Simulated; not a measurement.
The input:

```
crystal:
  lattice:
    - [0.0, 3.5766487718, 3.5766487718]
    - [3.5766487718, 0.0, 3.5766487718]
    - [7.1532975436, 7.1532975436, 0.0]
  atoms:
    - { symbol: Gd, position: [0.0, 0.0, 0.0], spin: 7.0 }
    - { symbol: Bi, position: [0.25, 0.25, 0.125] }
    - { symbol: Gd, position: [0.0, 0.0, 0.5], spin: -7.0 }
    - { symbol: Bi, position: [0.25, 0.25, 0.625] }
basis:
  ecutwfc: 420
  ecutrho_ratio: 4
kpoints:
  mp_grid: { grid: [4, 4, 4] }
hamiltonian:
  xc: pbe
  hubbard: { sites: [{ species: Gd, l: f, u_eff: 6.0 }] }
scf:
  occupations: { method: gaussian, width: 0.05 }
output:
  forces: true
  stress: true
  eigenvalues: true
  populations: true
  hubbard: { sites: [{ species: Gd, l: f }] }
  write_density: true
  write_potential: true
  elf: true
  volumetric_format: npy
magnetization:
  spin_polarized: true
```

Run as:
```bash
dft run input.yaml --threads 2 --pin off --max-ram 2662MiB --backend cpu --events-out ev --progress --plain --runs-dir out
```

How will the Gd f shell be filled?

Counting eigenvalues over 0.6 as filled, Gd (atom A) has 7 filled f states (f⁷), 7 up and 0 down; the eigenvalues sum to 7.0; Gd (atom B) has 7 filled f states (f⁷), 0 up and 7 down; the eigenvalues sum to 7.0.

The structure was built from a prototype or by substitution, so it need not be a known phase. The k mesh is coarse for this system. Spin-orbit coupling is left out, which matters for Bi and Gd. Open shells can settle in several states, and this one need not be the lowest.

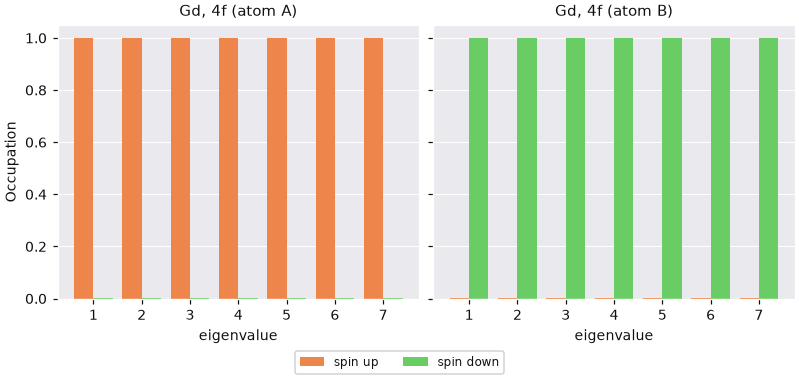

Eigenvalues of the local occupation matrix of the f shell, one panel for each unlike atom (Löwdin-orthogonalised atomic projectors).

Cost: the PBE+U single point behind this (4 atoms in its input) took 12 s on 2 threads of Intel Xeon Platinum 8488C (Sapphire Rapids), with a peak memory of 0.68 GiB. The host was shared, and the program was a development build.
